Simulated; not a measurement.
# Nudged elastic band of C$_{2}$H$_{9}$B$_{2}$N (part 2 of 2)

The same run, continued: C$_{2}$H$_{9}$B$_{2}$N, SMILES BN(C)BC; RKS B3LYP-D4/6-31G. It belongs to a series of runs on one base structure; here: band between the two ends.

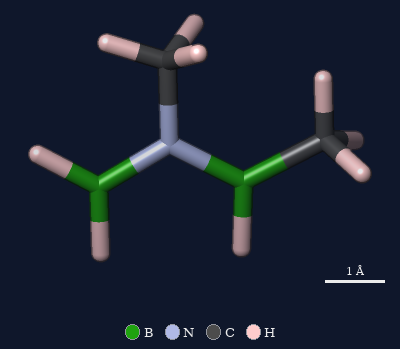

*The input geometry (stick view, seen at a tilt).*

The last band as extended XYZ, continued
```
14
Properties=species:S:1:pos:R:3:forces:R:3 image=3 energy=-5064.49780
B    -0.6621    1.3694    1.4557   -0.0190  -0.0054   0.0013
N    -0.2769    0.4987    0.3926    0.0019  -0.0085   0.0071
C    -0.7339    0.7770   -0.9948   -0.0032  -0.0030   0.0118
B     0.5566   -0.6573    0.6446    0.0223   0.0050  -0.0123
C     1.0110   -1.6210   -0.5108    0.0011  -0.0136  -0.0053
H    -1.3461    2.3218    1.2199    0.0046   0.0023   0.0000
H    -0.3004    1.1330    2.5650    0.0081   0.0049  -0.0018
H    -1.3911   -0.0224   -1.3540    0.0072   0.0042  -0.0035
H    -1.2837    1.7191   -1.0210   -0.0027  -0.0013  -0.0039
H     0.1191    0.8476   -1.6769    0.0015   0.0030  -0.0057
H     0.8972   -0.8295    1.7757   -0.0075   0.0007   0.0033
H     1.5430   -2.5013   -0.1385   -0.0061  -0.0013   0.0085
H     1.6892   -1.0980   -1.2052   -0.0040   0.0109   0.0010
H     0.1651   -1.9664   -1.1235   -0.0040   0.0021  -0.0005
14
Properties=species:S:1:pos:R:3:forces:R:3 image=4 energy=-5064.49793
B    -0.6430    1.3857    1.4464    0.0125   0.0092  -0.0052
N    -0.2828    0.5035    0.3836    0.0009  -0.0026   0.0053
C    -0.7855    0.7609   -0.9925    0.0049   0.0015   0.0019
B     0.5709   -0.6389    0.6276   -0.0051  -0.0046   0.0018
C     1.0140   -1.6293   -0.5074    0.0052  -0.0198  -0.0109
H    -1.3475    2.3253    1.2205   -0.0059  -0.0033   0.0009
H    -0.2330    1.1760    2.5442   -0.0048  -0.0029   0.0013
H    -1.4109   -0.0679   -1.3396   -0.0041   0.0001  -0.0008
H    -1.3804    1.6755   -1.0027   -0.0001   0.0001  -0.0022
H     0.0474    0.8756   -1.6937   -0.0024  -0.0027   0.0011
H     0.9586   -0.7805    1.7482    0.0006   0.0040  -0.0001
H     1.2945   -2.6092   -0.1061   -0.0025   0.0034   0.0059
H     1.9161   -1.2279   -1.0007    0.0039   0.0078  -0.0009
H     0.2689   -1.7781   -1.2990   -0.0031   0.0099   0.0019
14
Properties=species:S:1:pos:R:3:forces:R:3 image=5 energy=-5064.50003
B    -0.6125    1.4091    1.4343    0.0015   0.0026  -0.0004
N    -0.2796    0.5154    0.3719   -0.0016  -0.0001  -0.0035
C    -0.8438    0.7424   -0.9862   -0.0005   0.0001   0.0014
B     0.6013   -0.6083    0.6020   -0.0003  -0.0030   0.0023
C     1.0269   -1.6304   -0.5099    0.0037   0.0043   0.0073
H    -1.3432    2.3319    1.2225   -0.0001  -0.0019  -0.0001
H    -0.1574    1.2234    2.5185    0.0000   0.0002   0.0008
H    -1.4708   -0.1007   -1.2929    0.0001  -0.0002   0.0003
H    -1.4529    1.6477   -0.9848   -0.0006  -0.0005   0.0006
H    -0.0438    0.8592   -1.7237   -0.0006   0.0000  -0.0005
H     1.0330   -0.7246    1.7100    0.0002   0.0014  -0.0001
H     1.0233   -2.6542   -0.1129   -0.0029  -0.0007  -0.0026
H     2.0744   -1.4288   -0.7906    0.0000  -0.0030  -0.0011
H     0.4321   -1.6115   -1.4292    0.0010   0.0007  -0.0044
14
Properties=species:S:1:pos:R:3:forces:R:3 image=6 energy=-5064.50112
B    -0.5808    1.4290    1.4270   -0.0009   0.0010   0.0015
N    -0.2695    0.5251    0.3666   -0.0052   0.0040  -0.0038
C    -0.8920    0.7173   -0.9714    0.0007   0.0009   0.0020
B     0.6442   -0.5749    0.5804    0.0118  -0.0081   0.0064
C     1.0442   -1.6191   -0.5200    0.0049  -0.0043   0.0063
H    -1.3394    2.3322    1.2291    0.0011  -0.0008  -0.0001
H    -0.0803    1.2714    2.4956   -0.0003  -0.0002  -0.0008
H    -1.4748   -0.1633   -1.2587   -0.0010  -0.0004  -0.0004
H    -1.5559    1.5828   -0.9470   -0.0005   0.0007   0.0003
H    -0.1265    0.8848   -1.7356    0.0010  -0.0006  -0.0008
H     1.1065   -0.6746    1.6781   -0.0051   0.0020  -0.0061
H     0.7433   -2.6258   -0.1891    0.0029   0.0076  -0.0058
H     2.1405   -1.6612   -0.6072   -0.0116   0.0005  -0.0023
H     0.6276   -1.4531   -1.5188    0.0021  -0.0023   0.0037
```

The run was set up as follows.

The input
```yaml
crystal:
  periodic: [false, false, false]
  atoms:
    - { symbol: B, position_ang: [-0.627987, 1.396222, 1.439284] }
    - { symbol: "N", position_ang: [-0.271047, 0.524142, 0.366782] }
    - { symbol: C, position_ang: [-0.750477, 0.816903, -1.011402] }
    - { symbol: B, position_ang: [0.552353, -0.640225, 0.607423] }
    - { symbol: C, position_ang: [0.989673, -1.657954, -0.503324] }
    - { symbol: H, position_ang: [-1.312149, 2.352178, 1.219714] }
    - { symbol: H, position_ang: [-0.238433, 1.160033, 2.539063] }
    - { symbol: H, position_ang: [-1.357613, -0.008833, -1.395166] }
    - { symbol: H, position_ang: [-1.358021, 1.723224, -1.004272] }
    - { symbol: H, position_ang: [0.093169, 0.966397, -1.692466] }
    - { symbol: H, position_ang: [0.903784, -0.816334, 1.73565] }
    - { symbol: H, position_ang: [2.085055, -1.761905, -0.498102] }
    - { symbol: H, position_ang: [0.673684, -1.424945, -1.525304] }
    - { symbol: H, position_ang: [0.605109, -2.658203, -0.24898] }
basis:
  gaussian: { orbitals: "6-31G" }
hamiltonian:
  xc: b3lyp
  dispersion: d4
neb:
  order_check: false
  images: 5
  f_tol: 0.05
  max_iterations: 41
  final_atoms:
    - { symbol: B, position_ang: [-0.58075475, 1.42898945, 1.42695071] }
    - { symbol: "N", position_ang: [-0.2695033, 0.52511039, 0.36660338] }
    - { symbol: C, position_ang: [-0.89196705, 0.71730083, -0.971433] }
    - { symbol: B, position_ang: [0.64418188, -0.57489663, 0.58038557] }
    - { symbol: C, position_ang: [1.04419088, -1.61907362, -0.52003348] }
    - { symbol: H, position_ang: [-1.3393691, 2.33217508, 1.22914155] }
    - { symbol: H, position_ang: [-0.08034028, 1.27140802, 2.49557994] }
    - { symbol: H, position_ang: [-1.47481918, -0.16329394, -1.25867372] }
    - { symbol: H, position_ang: [-1.55586448, 1.58283492, -0.94696039] }
    - { symbol: H, position_ang: [-0.12653341, 0.88481792, -1.73557189] }
    - { symbol: H, position_ang: [1.10648367, -0.67456949, 1.67813871] }
    - { symbol: H, position_ang: [0.74334781, -2.62579586, -0.18914575] }
    - { symbol: H, position_ang: [2.1404791, -1.66116547, -0.60723355] }
    - { symbol: H, position_ang: [0.62756821, -1.4531416, -1.51884808] }
  initial_path:
    images:
      - { positions_ang: [[-0.627987, 1.396222, 1.439284], [-0.271047, 0.524142, 0.366782], [-0.750477, 0.816903, -1.011402], [0.552353, -0.640225, 0.607423], [0.989673, -1.657954, -0.503324], [-1.312149, 2.352178, 1.219714], [-0.238433, 1.160033, 2.539063], [-1.357613, -0.008833, -1.395166], [-1.358021, 1.723224, -1.004272], [0.093169, 0.966397, -1.692466], [0.903784, -0.816334, 1.73565], [2.085055, -1.761905, -0.498102], [0.673684, -1.424945, -1.525304], [0.605109, -2.658203, -0.24898]] }
      - { positions_ang: [[-0.416731, 1.39015084, 1.32815257], [-0.46513458, 0.43014344, 0.42357707], [-0.95559909, 0.72456086, -0.95148068], [0.39647624, -0.76532377, 0.59203803], [1.1105563, -1.50099532, -0.43977054], [-0.56931081, 2.18006127, 0.98787141], [-0.27449715, 1.41921176, 2.39555101], [-1.53138391, -0.10736893, -1.33538091], [-1.57884188, 1.62498475, -0.91956298], [-0.10412341, 0.89853571, -1.62713216], [0.4863169, -1.19012079, 1.57337449], [1.97302904, -1.9197289, -0.36632738], [1.1505549, -1.08587643, -1.01612624], [0.76578847, -2.12753447, -0.61588369]] }
      - { positions_ang: [[-0.20547499, 1.38407968, 1.21702115], [-0.65922215, 0.33614487, 0.48037214], [-1.16072118, 0.63221872, -0.89155936], [0.24059947, -0.89042255, 0.57665307], [1.23143961, -1.34403665, -0.37621709], [0.17352738, 2.00794455, 0.75602882], [-0.31056131, 1.67839052, 2.25203903], [-1.70515483, -0.20590487, -1.27559582], [-1.79966277, 1.52674549, -0.83485396], [-0.30141583, 0.83067441, -1.56179833], [0.06884979, -1.56390759, 1.41109897], [1.86100308, -2.0775528, -0.23455276], [1.62742579, -0.74680785, -0.50694848], [0.92646793, -1.59686594, -0.98278739]] }
      - { positions_ang: [[0.00578101, 1.37800852, 1.10588972], [-0.85330973, 0.24214631, 0.53716721], [-1.36584327, 0.53987657, -0.83163803], [0.08472271, -1.01552132, 0.5612681], [1.35232291, -1.18707797, -0.31266363], [0.91636557, 1.83582782, 0.52418623], [-0.34662546, 1.93756929, 2.10852704], [-1.87892574, -0.3044408, -1.21581073], [-2.02048365, 1.42850624, -0.75014494], [-0.49870824, 0.76281312, -1.49646449], [-0.34861731, -1.93769438, 1.24882346], [1.74897711, -2.2353767, -0.10277814], [2.10429669, -0.40773928, 0.00222928], [1.0871474, -1.06619741, -1.34969108]] }
      - { positions_ang: [[-0.18973091, 1.39500217, 1.21291005], [-0.65870758, 0.33646767, 0.4803126], [-1.20788453, 0.59901799, -0.87823635], [0.2712091, -0.86864643, 0.56764059], [1.24961224, -1.33107652, -0.38178691], [0.16445402, 2.00127691, 0.75917134], [-0.25786373, 1.71551553, 2.23754468], [-1.74422356, -0.25739185, -1.23009839], [-1.86561059, 1.47994913, -0.81575009], [-0.37464997, 0.80348138, -1.57616696], [0.13641635, -1.51665275, 1.39192854], [1.41376735, -2.36551642, -0.13156734], [2.11635749, -0.82554801, -0.200925], [0.93395433, -1.19517881, -1.40607675]] }
      - { positions_ang: [[-0.38524283, 1.41199581, 1.31993038], [-0.46410544, 0.43078903, 0.42345799], [-1.04992579, 0.65815941, -0.92483468], [0.45769549, -0.72177153, 0.57401308], [1.14690156, -1.47507507, -0.4509102], [-0.58745754, 2.166726, 0.99415644], [-0.169102, 1.49346178, 2.36656231], [-1.60952137, -0.21034289, -1.24438605], [-1.71073754, 1.53139202, -0.88135524], [-0.25059169, 0.84414965, -1.65586942], [0.62145001, -1.09561112, 1.53503363], [1.07855758, -2.49565614, -0.16035655], [2.1284183, -1.24335674, -0.40407928], [0.78076127, -1.32416021, -1.46246241]] }
      - { positions_ang: [[-0.58075475, 1.42898945, 1.42695071], [-0.2695033, 0.52511039, 0.36660338], [-0.89196705, 0.71730083, -0.971433], [0.64418188, -0.57489663, 0.58038557], [1.04419088, -1.61907362, -0.52003348], [-1.3393691, 2.33217508, 1.22914155], [-0.08034028, 1.27140802, 2.49557994], [-1.47481918, -0.16329394, -1.25867372], [-1.55586448, 1.58283492, -0.94696039], [-0.12653341, 0.88481792, -1.73557189], [1.10648367, -0.67456949, 1.67813871], [0.74334781, -2.62579586, -0.18914575], [2.1404791, -1.66116547, -0.60723355], [0.62756821, -1.4531416, -1.51884808]] }
```

Run as:
```bash
dft run input.yaml --threads 1 --pin off --max-ram 2048MiB --backend cpu --events-out ev --progress --plain --runs-dir out
```

Key numbers

```csv
quantity,value
outcome,converged
"highest image above the start",0.003 eV
"highest image above the end",0.003 eV
hardware,"1 thread of AMD EPYC (Zen 3), 32 GiB of memory available, shared host"
wall time,15 min
peak memory,0.16 GiB
```

Remarks

Whether the highest image is a saddle point, and of what order, was not checked.
